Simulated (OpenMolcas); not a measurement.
Multiconfigurational calculation for Ce³⁺ complex

System: Ce³⁺ with 6 ligands (O; octahedron, 2.343 Å), embedded in CaO by model potentials and point charges, whose field is part of the energies.
Method: state-averaged SS-CASPT2, IPEA shift 0.25, imaginary shift 0.1 hartree, closed shells 5s 5p of the metal and the valence shells of the ligands correlated, active space 1 electron in the shell 4f, basis ANO-RCC-VDZP on the metal and ANO-RCC-VDZP on the ligands, DKH2 scalar Hamiltonian, spin-orbit coupling by RASSI with atomic mean-field integrals (OpenMolcas).

### Input file
```
&GATEWAY
Basis set
Ce.ANO-RCC-VDZP.
Ce1 0.0 0.0 0.0 Angstrom
End of basis
Basis set
O.ANO-RCC-VDZP.
L1 2.343000 0.000000 0.000000 Angstrom
L2 0.000000 2.343000 0.000000 Angstrom
L3 0.000000 0.000000 2.343000 Angstrom
End of basis
Basis set
Ca.EMB-AIMP.Pascual.13s7p.1s1p.ECP.CaO.
PseudoCharge
* 3 symmetry-unique lattice sites within 7.6 angstrom
End of basis
Basis set
Ca.EMB-AIMP.Pascual.0s.0s.ECP.CaO.
PseudoCharge
* 24 symmetry-unique lattice sites within 7.6 angstrom
End of basis
Basis set
O.EMB-AIMP.Pascual.0s.0s.ECP.CaO.
PseudoCharge
* 31 symmetry-unique lattice sites within 7.6 angstrom
End of basis
Symmetry
XYZ
AngMom=0.0 0.0 0.0
AMFI
RICD
XField
1037 Angstrom 0
* Evjen-weighted lattice charges
&SEWARD
&RASSCF
FileOrb=start.orb
Symmetry=2
Spin=2
nActEl=1 0 0
Inactive=30 27
Ras2=0 7
CIRoot=7 7 1
SDav=7
CIMx=300
Iter=150 100
PrWF=0.3
OrbListing=Nothing
MaxOrb=0
LevShft=1.0
>>> COPY $Project.JobIph JOB001
&RASSI
NrOfJobIphs=1 7
1 2 3 4 5 6 7
IphNames
JOB001
EJob
SpinOrbit
DIPRint=1.0
SOCoupling=1000.0
Subsets=2
Property=9
'ANGMOM' 1 'ANGMOM' 2 'ANGMOM' 3 'MLTPL  1' 1 'MLTPL  1' 2 'MLTPL  1' 3
'AMFI' 1 'AMFI' 2 'AMFI' 3
SOProperty=3
'ANGMOM' 1 'ANGMOM' 2 'ANGMOM' 3
>>> COPY JOB001 $Project.JobIph
&CASPT2
Multistate=7 1 2 3 4 5 6 7
NoMult
Frozen=17 12
IPEA=0.25
Imaginary=0.1
MaxIter=60
WThr=0.0 0.3 0.05
PrWF=0.5
NoMix
```

The file start.orb holds starting orbitals from an earlier step. A driver script formed the levels outside the program, from RASSI's spin-orbit matrix and the CASPT2 energies (for multi-state variants, the effective Hamiltonian), averaged over the components of each term or state. The log and the time are those of the CASPT2 step.

Launched with:
```bash
OMP_NUM_THREADS=1 MOLCAS_MEM=2457 MOLCAS_PROJECT=a pymolcas a.inp > a.log  # once for each step of the input, in one work folder
```

### Output (extracts)
```
--- CASPT2 ---
Orbital specifications:
      -----------------------

      Symmetry species                           1   2
                                                ag  au
      Frozen orbitals                           17  12
      Inactive orbitals                         13  15
      Active orbitals                            0   7
      Secondary orbitals                        60  52
      Deleted orbitals                           0   0
      Number of basis functions                 90  86
Type of calculation                        SS-CASPT2
      Fock operator                              state-specific
      IPEA shift                                 0.25
      Real shift                                 0.00
      Imaginary shift                            0.10
      The input orbitals will be transformed to quasi-canonical
Reference energy:       -9310.7965280011
      E2 (Non-variational):      -1.4616140357
      Shift correction:          -0.0014083256
      E2 (Variational):          -1.4630223613
      Total energy:           -9312.2595503624
      Residual norm:              0.0000001868
      Reference weight:           0.70186
      Contributions to the CASPT2 correlation energy
      Active & Virtual Only:          0.0000000007
      One Inactive Excited:          -0.0340700773
      Two Inactive Excited:          -1.4275439592
Reference energy:       -9310.7908066506
      E2 (Non-variational):      -1.4617146840
      Shift correction:          -0.0014134523
      E2 (Variational):          -1.4631281363
      Total energy:           -9312.2539347869
      Residual norm:              0.0000003711
      Reference weight:           0.70167
      Contributions to the CASPT2 correlation energy
      Active & Virtual Only:          0.0000000005
      One Inactive Excited:          -0.0349113524
      Two Inactive Excited:          -1.4268033321
::    CASPT2 Root  1     Total energy:  -9312.25955036
::    CASPT2 Root  2     Total energy:  -9312.25393479
::    CASPT2 Root  3     Total energy:  -9312.25397431
::    CASPT2 Root  4     Total energy:  -9312.25392556
::    CASPT2 Root  5     Total energy:  -9312.24402379
::    CASPT2 Root  6     Total energy:  -9312.24347474
::    CASPT2 Root  7     Total energy:  -9312.24381497
```

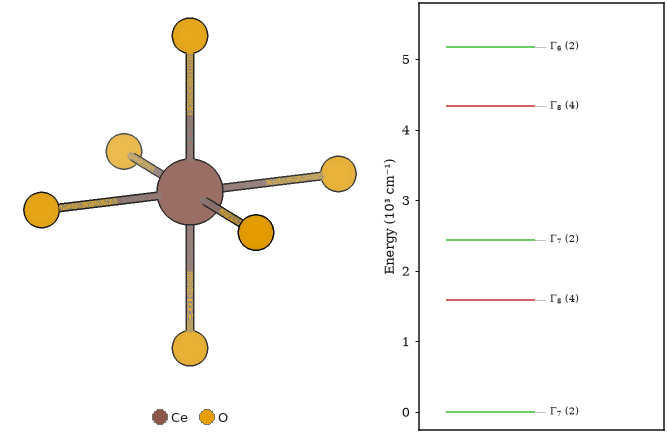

**Figure 1.** Ce³⁺ (4f) as a dopant in CaO, a cluster with its 6 nearest O²⁻ at 2.343 Å (octahedron) embedded in model potentials and point charges; the geometry was set, not optimised, and its levels. Labels give the representation in O, Td, D4 or D3 as the site allows (double group for half-integer spin) where it could be assigned and, in brackets, the degeneracy; spin-free states, where drawn, share the zero of the spin-orbit levels. The ground level is Γ₇, a Kramers doublet, 100 % from states of spin multiplicity 2, effective J = 2.61, with |mJ| = 3/2 the largest share (79 %). Its principal g values are 0.77, 0.77 and 0.77, isotropic. The next level lies at 1,590 cm⁻¹ (Γ₈). The lowest J multiplet spreads over 1,590 cm⁻¹.

### Key numbers

| quantity | value |
| --- | --- |
| outcome | converged |
| energy of the lowest spin-free term | −9312.25955 hartree |
| energy of the lowest spin-orbit level | −9312.26306 hartree |
| CASPT2 correlation energy | −1.4630 hartree |
| largest spread among components of a term | 120.5 cm⁻¹ |
| lowest reference weight | 0.702 |
| hardware | 1 thread of Arm Neoverse V1, 24 GiB of memory available, shared host |
| wall time | 39 s |
| peak memory | 0.6 GiB |

### Remarks

The components of ²T1, which symmetry makes degenerate, are split by 121 cm⁻¹ in CASPT2. This is an artefact; the levels of such states rest on averages and are uncertain by about as much. To bear in mind: the geometry is set by hand, with no relaxation.
